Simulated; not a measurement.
# Stack of 1T-SiS2 under 2H-MoSe2, shifted by two thirds of the diagonal in a perpendicular field, part 3 of 3

What dipole does a perpendicular field induce in the stack of 1T-SiS2 under 2H-MoSe2, shifted by two thirds of the diagonal, and does the gap follow? A positive field points along +c.

Plane-wave DFT, PBE-D3(BJ), built-in PAW (the session's first sound run).

So far, gap along the path (eV): step 3 (single point, field 0) 0.129; step 4 (field 0.03 V/Å) 0.109; step 5 (field -0.03 V/Å) 0.150; step 6 (field 0.15 V/Å) 0.0491; step 8 (field -0.25 V/Å) 0.357.

**9. Response, atoms held**

This step: plane-wave DFT, PBE-D3(BJ), built-in PAW; response to a field along the normal, atoms held.

The dipoles give the slope, and the difference of two potentials shows where the field is screened.

This step gave:

| Quantity | Value |
| --- | --- |
| equivalent conductor thickness p/(ε₀AE) | 10.56 Å |
| distance between the outer atoms | 9.144 Å |

Dipole of the cell against applied field:

```csv
applied field (V/Å),dipole of the cell (e·Å)
-0.250,-0.138
-0.030,-0.0216
0.000,-0.00542
0.030,0.0109
0.150,0.0773
0.250,0.133
```

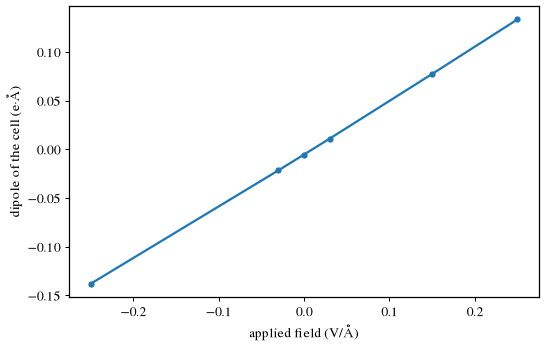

Dipole of the cell, plotted against applied field.

Local field over the applied field, running mean. From the potentials at -0.03 and 0.03 V/Å; running mean over 2.5 Å. Local field over applied field against z:

```csv
z (Å),local field over applied field
5,0.997
6,0.972
7,0.824
8,0.493
9,0.181
10,0.0651
11,0.0693
12,0.132
13,0.214
14,0.175
15,0.0571
16,0.0288
17,0.0357
18,0.118
19,0.396
20,0.740
21,0.947
22,0.993
23,0.999
```

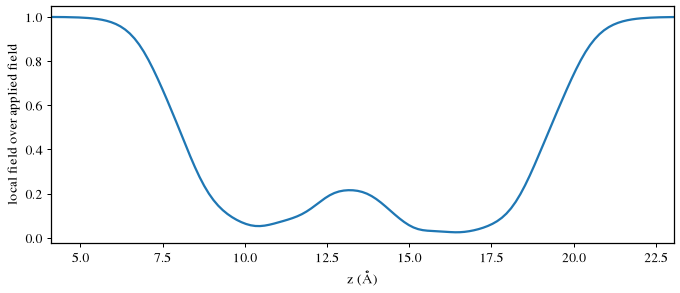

Local field over applied field against z.

The induced electron density oscillates, so the rows of the table below give means over windows of 3.11 Å about each position, cut where the curve ends. Its maxima inside the range that stand out by 2 % of the span (Å: e/Å³ per V/Å): 8.1: 0.00360, 10.7: 0.00147, 13.9: 0.00164, 17.1: 7.6e-4. Its minima: 9.9: -0.00148, 12.4: -0.00163, 16.4: -7.3e-4, 19.2: -0.00357.

Electrons, planar mean, per unit field. Induced electron density against z; means over each step:

```csv
z (Å),induced electron density (e/Å³ per V/Å)
5.65,2.4e-4
8.76,0.00129
11.87,-3.0e-4
14.98,4.5e-4
18.09,-0.00116
21.20,-5.2e-4
```

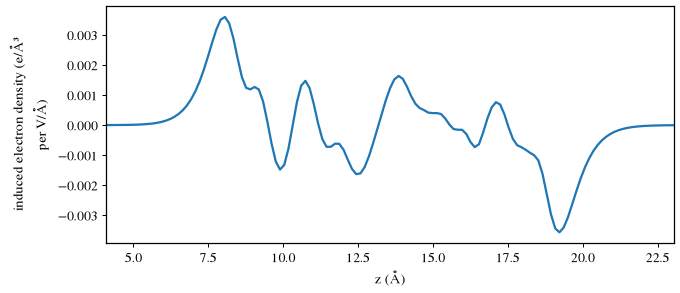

Induced electron density, plotted against z.

The smaller of the gaps on the path and on the k-mesh, counted as 0 under 0.03 eV. Table of gap by applied field:

```csv
applied field (V/Å),gap (eV)
-0.250,0.357
-0.030,0.150
0.000,0.129
0.030,0.109
0.150,0.0491
0.250,0
```

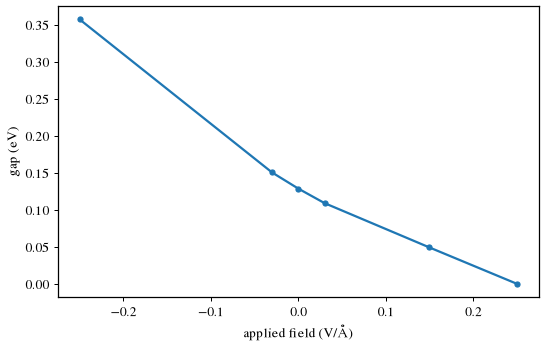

Gap, plotted against applied field.

By hand: between -0.03 and 0.03 V/Å the dipole changes by 0.03257 e·Å, a slope of 0.5429 e·Å²/V. A perfect conductor of thickness t has p = ε₀AEt, so t = 180.95 × 0.5429 / 9.299 = 10.56 Å (e/ε₀ = 180.95 V·Å, A in Å²).

The induced dipole is that of a conductor 10.56 Å thick.

**10. With spin-orbit coupling, k-mesh 12×12×1**

This step: plane-wave DFT, PBE, fully relativistic PAW with spin-orbit coupling.

Heavy atoms split their bands by spin-orbit coupling, so this run uses fully relativistic files and two-component states.

File input.yaml:

```yaml
crystal:
  lattice:
    - [3.2769012178, 0.0, 0.0]
    - [-1.6384506089, 2.8378797003, 0.0]
    - [0.0, 0.0, 27.1436075069]
  atoms:
    - { symbol: S, position: [0.6666666667, 0.3333333333, 0.3315697811] }
    - { symbol: Si, position: [0.0, 0.0, 0.380266092] }
    - { symbol: S, position: [0.3333333333, 0.6666666667, 0.4289479461] }
    - { symbol: Se, position: [0.0, 0.0, 0.5449620068] }
    - { symbol: Mo, position: [0.6666666667, 0.3333333333, 0.6066393046] }
    - { symbol: Se, position: [0.0, 0.0, 0.6684302189] }
kpoints:
  mp_grid: { grid: [12, 12, 1] }
  band_path: { path: [[0, 0, 0], [0.12, 0, 0]], npoints: 24 }
hamiltonian:
  xc: pbe
  pseudopotentials: { kind: paw_fr }
magnetization:
  noncollinear: true
  spin_orbit: true
scf:
  occupations: { method: fermi_dirac, width: 0.02585 }
  convergence: { dr2_threshold: 1.0e-09 }
efield:
  axis: 3
  dipole_correction: true
  ramp_position: 0.97
  ramp_width: 0.06
  amplitude: 0
output:
  write_potential: true
  write_density: true
  volumetric_format: npy
```

On the command line:

```console
dft run input.yaml --threads 4 --pin off --max-ram 6144MiB --backend cpu --events-out ev --progress --plain --runs-dir out
```

Numbers of over 12 decimals in the logs are rounded to 6 here.

What it wrote:

```text
[...]
non-collinear run that drives no moment, with spin-orbit: no starting moment large enough to seed its density (crystal.atoms[].spin), no starting occupations that ask for one, no magnetisation constraint and no magnetic field, so the semilocal B_xc is pinned to zero
Crystal: 6 atoms, lattice volume = 252.421 Å³
Basis set: ecut = 420 eV, 5023 PW (Γ)
Bands: 76, of which v1, the nominal top of the filled ones, is band 62 counted from 1 (61 counted from 0)
Symmetry: 6 space group operations + 6 with time reversal
[...]
k-points: 19 of 144 (time reversal used)
Projection manifold: j_resolved (fully-relativistic pseudo-atomic orbitals)
[...]
SCF iter   1: F=—  HF=-18340.491424 eV  |F-HF|=—  |Δ(HF+E_count)|=         —  Δρ=3.97e-2  dr2=5.30e0  dr2_m=0.00e0 (ungated)  ethr=3.10e-3  |M|=0.00e0 ∫|m|=0.00e0 μB  |m|>n=0.0e0 m-floor=0.0e0 τ_xc=0.0e0  β_m=1.00  p=-0.000 e·Å  D=-5.96e-6 V/Å  ΔV_dip=0.00 eV  dr2_dipole=1.15e-3  V_vac-E_F(+/−)=5.81/5.81 eV  ⟨swp⟩=10.0  Hψ=8019  notcnv=0  defer=10
[...]
spin=Noncollinear: LDOS preconditioning applied to the charge; magnetization (m_x, m_y, m_z) channels mix plain (no charge-response kernel on spin).
SCF iter   2: F=—  HF=-18345.690757 eV  |F-HF|=—  |Δ(HF+E_count)|=    5.20e0  Δρ=9.72e-2  dr2=5.57e1  dr2_m=0.00e0 (ungated)  ethr=3.10e-3  |M|=0.00e0 ∫|m|=0.00e0 μB  |m|>n=0.0e0 m-floor=0.0e0 τ_xc=0.0e0  β_m=0.41  p=-0.138 e·Å  D=-9.88e-2 V/Å  ΔV_dip=2.68 eV  dr2_dipole=1.28e0  V_vac-E_F(+/−)=6.63/3.95 eV  ⟨swp⟩=3.9  Hψ=3679  notcnv=0  defer=132  recentre
[...]
SCF iter  13: F=-18339.254969 eV  HF=-18339.254969 eV  |F-HF|=2.07e-10  |Δ(HF+E_count)|=  4.84e-10  Δρ=2.48e-7  dr2=1.01e-10  dr2_m=0.00e0 (ungated)  ethr=1.61e-12  |M|=0.00e0 ∫|m|=0.00e0 μB  |m|>n=0.0e0 m-floor=0.0e0 τ_xc=0.0e0  p=-0.003 e·Å  D=-1.89e-3 V/Å  ΔV_dip=0.05 eV  dr2_dipole=1.39e-12  V_vac-E_F(+/−)=5.15/5.10 eV  ⟨swp⟩=13.6  Hψ=5322  notcnv=0
SCF 1 converged in 13 iterations: F = -18339.254969 eV  dr2 = 1.01e-10
[...]
SCF converged after 13 iterations
Magnetization: |M| = 0.0000 μB,  M = (+0.0000, +0.0000, +0.0000) μB
Absolute magnetization: 0.0000 μB (∫|m|)
  site 0: m = (+0.0000, +0.0000, +0.0000) μB, |m| = 0.0000 μB  (R = 0.95 Å)
  site 1: m = (+0.0000, +0.0000, +0.0000) μB, |m| = 0.0000 μB  (R = 0.95 Å)
  site 2: m = (+0.0000, +0.0000, +0.0000) μB, |m| = 0.0000 μB  (R = 0.95 Å)
  site 3: m = (+0.0000, +0.0000, +0.0000) μB, |m| = 0.0000 μB  (R = 1.04 Å)
  site 4: m = (+0.0000, +0.0000, +0.0000) μB, |m| = 0.0000 μB  (R = 1.04 Å)
  site 5: m = (+0.0000, +0.0000, +0.0000) μB, |m| = 0.0000 μB  (R = 1.04 Å)
Free energy (F): -18339.254969 eV
[...]
Internal energy: -18339.254396 eV  (E = F + TS)
E sigma→0 (E₀):  -18339.254683 eV
Entropy (-TS):   -0.000573 eV (-0.096 meV/atom)
Fermi energy:    1.744116 eV
Dipole field:    D = -0.001893 V/Å  (p = -0.002641 e·Å, saw-weighted, corrected)
Work function:   Φ+ = 5.1482 eV   Φ− = 5.0969 eV
[...]
--- Band table (eV; the first three rows and the last of 19) ---
  k-point 0: bands = [... 58 lower, 0.6109, 0.6109, 1.3860, 1.3860, 4.4072, 4.4072, 4.5070, 4.5070, ... 10 higher]
  k-point 1: bands = [... 58 lower, 0.6904, 0.7217, 1.3409, 1.3721, 4.2345, 4.2348, 4.3158, 4.3255, ... 10 higher]
  k-point 2: bands = [... 58 lower, 0.6516, 0.6839, 1.1511, 1.1831, 3.7113, 3.7241, 4.0040, 4.0056, ... 10 higher]
  k-point 18: bands = [... 58 lower, -0.6331, -0.6064, 1.5363, 1.7206, 3.1739, 3.1963, 3.5326, 3.5384, ... 10 higher]
```

It took 2 min on 4 threads of Arm Neoverse N1, shared host; peak memory 2.1 GiB.

Numbers from this step:

```
energy at zero smearing            : -18339.2547 eV
dipole along the normal            : -0.002641 e·Å
gap along the path                 : 2.638 eV
smallest direct gap along the path : 2.708 eV
step between the vacuum levels     : 0.05137 eV
gap, the smaller of path and mesh  : 0.08113 eV
```

The electronic bands at the labelled points (eV, zero at the Fermi level of the run, which the smearing sets inside the gap):

```csv
point,band 59,band 60,band 61,band 62,band 63,band 64,band 65,band 66
Γ,-1.13,-1.13,-0.36,-0.36,2.66,2.66,2.76,2.76
end,-1.03,-0.99,-0.46,-0.42,2.28,2.29,2.35,2.36
```

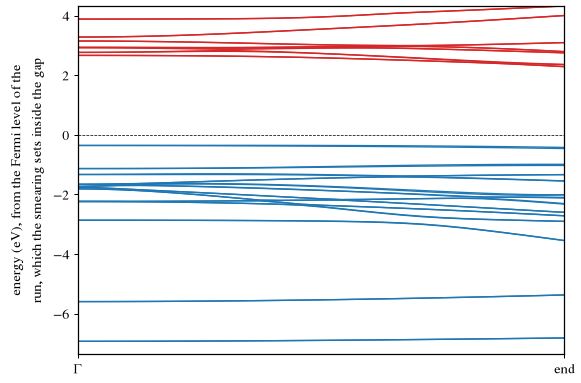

Electronic bands along the path; lines of filled and empty bands in two colours.

The gap is 0.08 eV. The band edges sampled here don't span that gap, so no ionisation energy or affinity is read off.

**11. Spin splitting near the zone centre, field 0**

This step: plane-wave DFT, PBE, fully relativistic PAW with spin-orbit coupling; spin splitting near the zone centre.

Levels that meet at the zone centre are followed outwards; a split that grows in proportion to k gives the Rashba parameter as ΔE/2k.

Numbers from this step:

```
largest split over 2k that stays linear in k : 0.09184 eV Å
```

Groups of levels that meet at the zone centre and whose split, tested at two k, grows in proportion to k or stays under 1 meV; groups that fail this test are left out. Spin splitting, by row:

```csv
level at the first point (eV from the Fermi level),states,split at k = 0.033 1/A (eV),split over 2k (eV Å)
-2.233,2,0,0
-0.3581,2,0.0061,0.09184
```

**12. With spin-orbit coupling, k-mesh 12×12×1, field -0.2 V/Å**

This step: plane-wave DFT, PBE, fully relativistic PAW with spin-orbit coupling.

The same in a field along the normal.

Changes to input.yaml since step 10:

```diff
@@ -29,3 +29,3 @@
   ramp_width: 0.06
-  amplitude: 0
+  amplitude: -0.2
 output:
```

What it wrote:

```text
[...]
Crystal: 6 atoms, lattice volume = 252.421 Å³
Basis set: ecut = 420 eV, 5023 PW (Γ)
Bands: 76, of which v1, the nominal top of the filled ones, is band 62 counted from 1 (61 counted from 0)
Symmetry: 6 space group operations + 6 with time reversal
[...]
k-points: 19 of 144 (time reversal used)
[...]
k-point 0: bands = [... 58 lower, 0.5354, 0.5354, 1.3172, 1.3172, 4.3309, 4.3309, 4.5638, 4.5638, ... 10 higher]
  k-point 1: bands = [... 58 lower, 0.6091, 0.6458, 1.2704, 1.3073, 4.1548, 4.1555, 4.2381, 4.2556, ... 10 higher]
  k-point 2: bands = [... 58 lower, 0.5695, 0.6086, 1.0790, 1.1183, 3.6248, 3.6415, 3.9325, 3.9353, ... 10 higher]
  k-point 18: bands = [... 58 lower, -0.6035, -0.5919, 1.4623, 1.6464, 3.0992, 3.1214, 3.5878, 3.5949, ... 10 higher]
[key lines of the parts left out:]
SCF converged after 14 iterations
Magnetization: |M| = 0.0000 μB,  M = (+0.0000, +0.0000, +0.0000) μB
Free energy (F): -18339.266461 eV
Fermi energy:    1.740000 eV
Dipole field:    D = -0.079904 V/Å  (p = -0.111463 e·Å, saw-weighted, corrected)
```

Elapsed: 2.1 min, on 4 threads; peak memory 2.1 GiB.

Numbers from this step:

```yaml
dipole_along_the_normal: -0.1115 e·Å
gap_along_the_path: 2.615 eV
smallest_direct_gap_along_the_path: 2.682 eV
gap_the_smaller_of_path_and_mesh: 0.2157 eV
```

The dipole is -0.111 e·Å, and the gap 0.216 eV.

**13. Spin splitting near the zone centre, field -0.2 V/Å**

This step: plane-wave DFT, PBE, fully relativistic PAW with spin-orbit coupling; spin splitting near the zone centre.

This step gave:

```
largest split over 2k that stays linear in k : 0.1099 eV Å
```

**14. The same run with other settings**

This step: plane-wave DFT, PBE-D3(BJ), built-in PAW.

A run with a changed input: it repeats the earlier run at 0.03 V/Å with efield.dipole_correction from true to false.

input.yaml, the sections that differ from step 12:

```yaml
kpoints:
  mp_grid: { grid: [18, 18, 1] }
  band_path:
    path: [[0, 0, 0], [0.5, 0, 0], [0.33333333, 0.33333333, 0], [0, 0, 0]]
    npoints: 16
hamiltonian:
  xc: pbe
  dispersion: d3bj
scf:
  occupations: { method: fermi_dirac, width: 0.02585 }
  convergence: { dr2_threshold: 1.0e-10 }
efield:
  axis: 3
  dipole_correction: false
  ramp_position: 0.97
  ramp_width: 0.06
  amplitude: 0.03
# crystal, output: as in step 12
# magnetization: removed
```

What it wrote:

```text
[...]
Crystal: 6 atoms, lattice volume = 252.421 Å³
Basis set: ecut = 420 eV, 5023 PW (Γ)
Bands: 38, of which v1, the nominal top of the filled ones, is band 31 counted from 1 (30 counted from 0)
Symmetry: 6 space group operations
[...]
k-points: 37 of 324 (time reversal used)
[...]
SCF iter   1: F=—  HF=-18339.853344 eV  |F-HF|=—  |Δ(HF+E_count)|=         —  Δρ=3.03e-3  dr2=6.88e-2  ethr=1.77e-3  p=0.026 e·Å  V_vac-E_F(+/−)=5.33/4.63 eV  ⟨swp⟩=10.9  Hψ=7581  notcnv=0
[...]
SCF iter  12: F=-18339.849442 eV  HF=-18339.849442 eV  |F-HF|=2.55e-11  |Δ(HF+E_count)|=  5.82e-11  Δρ=1.32e-7  dr2=9.86e-11  ethr=1.00e-12  p=0.018 e·Å  V_vac-E_F(+/−)=5.50/4.78 eV  ⟨swp⟩=11.3  Hψ=4983  notcnv=0
SCF 1 converged in 12 iterations: F = -18339.849442 eV  dr2 = 9.86e-11
[...]
SCF converged after 12 iterations
Free energy (F): -18339.849442 eV
[...]
Internal energy: -18339.849028 eV  (E = F + TS)
E sigma→0 (E₀):  -18339.849235 eV
Entropy (-TS):   -0.000414 eV (-0.069 meV/atom)
Fermi energy:    1.710854 eV
Dipole field:    D = 0.012905 V/Å  (p = 0.018001 e·Å, saw-weighted)
Work function:   not extracted (applied field tilts the vacuum); planar V_es + V_field profile in the machine report
[...]
--- Band table (eV; the first three rows and the last of 37) ---
  k-point 0: bands = [... 27 lower, 0.0865, 0.5574, 0.5574, 1.4005, 4.4687, 4.5833, 4.5833, 4.8094, ... 3 higher]
  k-point 1: bands = [... 27 lower, 0.2319, 0.4836, 0.6659, 1.3912, 4.4339, 4.5512, 4.6499, 4.6804, ... 3 higher]
  k-point 2: bands = [... 27 lower, 0.2820, 0.3627, 0.7673, 1.3348, 4.1511, 4.1784, 4.5558, 4.5563, ... 3 higher]
  k-point 36: bands = [... 27 lower, -0.7548, -0.7124, -0.5818, 1.6630, 3.2244, 3.5013, 4.1918, 4.8177, ... 3 higher]
```

The job ended after 28 s (4 threads; peak memory 0.78 GiB; 1.8 min of CPU time).

```csv
quantity,this run,earlier run,difference
dipole along the normal (e·Å),0.01800,0.01093,0.0071
gap along the path (eV),0.1013,0.1090,-0.0077
smallest direct gap along the path (eV),0.6873,0.6952,-0.0079
```

With the dipole correction off, the periodic images add a field of their own to the typed one.

What moves beyond 0.01 in its unit (for the dipole 0.5 % and 5e-5 e·Å): dipole along the normal (+0.00707 e·Å).

These numbers are not those of the isolated slab.

**15. The same run with other settings: basis.ecutrho_ratio = 9 and hamiltonian.hubbard**

This step: plane-wave DFT, PBE-D3(BJ), built-in PAW, but for the change named below.

Another changed input: it repeats the earlier run at 0.03 V/Å with basis.ecutrho_ratio to 9 and hamiltonian.hubbard to sites: [species: Mo, l: d, u_eff: 8.0], double_counting: fll.

Changes to input.yaml since step 14:

```diff
@@ -20,2 +20,3 @@
   dispersion: d3bj
+  hubbard: { sites: [{ species: Mo, l: d, u_eff: 8.0 }], double_counting: fll }
 scf:
@@ -25,3 +26,3 @@
   axis: 3
-  dipole_correction: false
+  dipole_correction: true
   ramp_position: 0.97
@@ -33 +34,3 @@
   volumetric_format: npy
+basis:
+  ecutrho_ratio: 9
```

What it wrote:

```text
S: projections on atomic orbitals take those of the free atom [Ne] 3s2 3p4, of charge +0.00 (hamiltonian.pseudopotentials.projection_atoms); the dataset's partial waves leave at most 1.6e-7 of an orbital's norm unspanned inside its sphere
Si: projections on atomic orbitals take those of the free atom [Ne] 3s2 3p2, of charge +0.00 (hamiltonian.pseudopotentials.projection_atoms); the dataset's partial waves leave at most 6.1e-8 of an orbital's norm unspanned inside its sphere
Se: projections on atomic orbitals take those of the free atom [Ar] 3d10 4s2 4p4, of charge +0.00 (hamiltonian.pseudopotentials.projection_atoms); the dataset's partial waves leave at most 2.3e-6 of an orbital's norm unspanned inside its sphere
Mo: projections on atomic orbitals take those of the free atom [Ar 3d10] 4s2 4p6 4d5 5s1, of charge +0.00 (hamiltonian.pseudopotentials.projection_atoms); the dataset's partial waves leave at most 6.0e-6 of an orbital's norm unspanned inside its sphere
[...]
Crystal: 6 atoms, lattice volume = 252.421 Å³
Basis set: ecut = 420 eV, 5023 PW (Γ)
Bands: 38, of which v1, the nominal top of the filled ones, is band 31 counted from 1 (30 counted from 0)
Symmetry: 6 space group operations
[...]
k-points: 37 of 324 (time reversal used)
[...]
SCF iter   1: F=—  HF=-18331.083986 eV  |F-HF|=—  |Δ(HF+E_count)|=         —  Δρ=3.97e-2  dr2=5.26e0  ethr=3.10e-3  p=0.018 e·Å  D=1.26e-2 V/Å  ΔV_dip=-0.34 eV  dr2_dipole=1.35e-5  V_vac-E_F(+/−)=6.00/5.59 eV  ⟨swp⟩=10.7  Hψ=7510  notcnv=0
[...]
SCF iter  27: F=-18330.020353 eV  HF=-18330.020353 eV  |F-HF|=4.00e-11  |Δ(HF+E_count)|=  3.64e-12  Δρ=7.83e-8  dr2=7.23e-11  ethr=1.00e-12  p=0.008 e·Å  D=6.07e-3 V/Å  ΔV_dip=-0.16 eV  dr2_dipole=9.14e-14  V_vac-E_F(+/−)=5.55/4.97 eV  ⟨swp⟩=10.8  Hψ=5873  notcnv=0
SCF 1 converged in 27 iterations: F = -18330.020353 eV  dr2 = 7.23e-11
[...]
SCF converged after 27 iterations
Free energy (F): -18330.020353 eV
[...]
Internal energy: -18330.020333 eV  (E = F + TS)
E sigma→0 (E₀):  -18330.020343 eV
Entropy (-TS):   -0.000020 eV (-0.003 meV/atom)
Fermi energy:    1.606397 eV
Dipole field:    D = 0.006073 V/Å  (p = 0.008472 e·Å, saw-weighted, corrected)
Work function:   not extracted (applied field tilts the vacuum); planar V_es + V_field profile in the machine report
[...]
--- Band table (eV; the first three rows and the last of 37) ---
  k-point 0: bands = [... 27 lower, -0.0048, 0.4034, 0.7898, 0.7898, 4.4579, 4.7106, 4.7106, 4.9142, ... 3 higher]
  k-point 1: bands = [... 27 lower, 0.2255, 0.3434, 0.7127, 0.8554, 4.5445, 4.6169, 4.7350, 4.7806, ... 3 higher]
  k-point 2: bands = [... 27 lower, 0.2261, 0.3516, 0.5084, 0.8953, 4.2378, 4.3363, 4.5535, 4.6687, ... 3 higher]
  k-point 36: bands = [... 27 lower, -0.7553, -0.7163, -0.4763, 1.4676, 1.8932, 3.5089, 4.3728, 4.9584, ... 3 higher]
Occupation matrices written to <dir>
```

Elapsed: 49 s, on 4 threads; peak memory 1.1 GiB; 3.2 min of CPU time.

Numbers from this step:

* dipole along the normal: 0.008472 e·Å
* gap along the path: 0.2901 eV
* smallest direct gap along the path: 0.4256 eV
* gap, the smaller of path and mesh: 0.2901 eV

Electronic bands along the path, in eV, zero at the Fermi level of the run, which the smearing sets inside the gap:

```csv
point,band 28,band 29,band 30,band 31,band 32,band 33,band 34,band 35
Γ,-1.61,-1.20,-0.82,-0.82,2.85,3.10,3.10,3.31
M,-1.87,-1.74,-1.57,-0.50,0.15,1.72,2.29,3.51
K,-2.36,-2.32,-2.08,-0.14,0.29,1.90,2.77,3.35
Γ,-1.61,-1.20,-0.82,-0.82,2.85,3.10,3.10,3.31
```

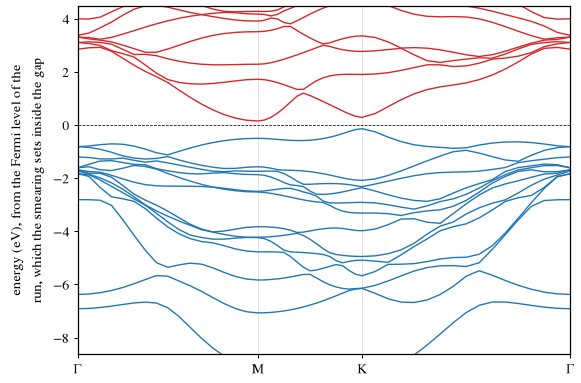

Electronic bands along the path; lines of filled and empty bands in two colours.

```csv
quantity,this run,earlier run,difference
dipole along the normal (e·Å),0.008472,0.01093,-0.0025
gap along the path (eV),0.2901,0.1090,0.18
smallest direct gap along the path (eV),0.4256,0.6952,-0.27
```

What moves beyond 0.01 in its unit (for the dipole 0.5 % and 5e-5 e·Å): dipole along the normal (-0.00246 e·Å), smallest direct gap along the path (-0.27 eV) and gap along the path (+0.181 eV).

**16. What came out**

* gap without field: 0.129 eV
* ionisation energy, upper face: 5.27 eV
* electron affinity, upper face: 5.14 eV
* step between the vacuum levels: 0.105 eV
* equivalent conductor thickness, atoms held: 10.6 Å
* largest split over 2k that stays linear in k at 0 V/Å: 0.0918 eV Å
* largest split over 2k that stays linear in k at -0.2 V/Å: 0.110 eV Å

The induced dipole equals that of a perfect conductor 10.56 Å thick, while the outer atoms lie 9.14 Å apart; an out-of-plane ε follows only once a thickness t is chosen, by 1 − 1/ε = 10.56 Å / t. The two faces differ: the vacuum level above lies 0.11 eV higher than the one below. The gap goes from 0.13 eV to 0.36 eV at -0.25 V/Å. With the field reversed the gap is closed at 0.25 V/Å. Semilocal functionals give gaps that are too small, and excitons are not included. The field series itself is without spin-orbit coupling.

[Logs are printed without paths, hosts, clocks, repeated set-up lines and the standing remarks that a program may print on its own settings, such as how far it seeks lower states.]

[Hosts, paths, dates, database ids (printed as entryN), source tags and the programs' standing remarks are cut or masked in the printed files.]

[Maps of the electrostatic potential energy from the program leave out the sawtooth potential of an applied field or a dipole correction, so their vacuum need not be flat; planar profiles and work functions include it.]
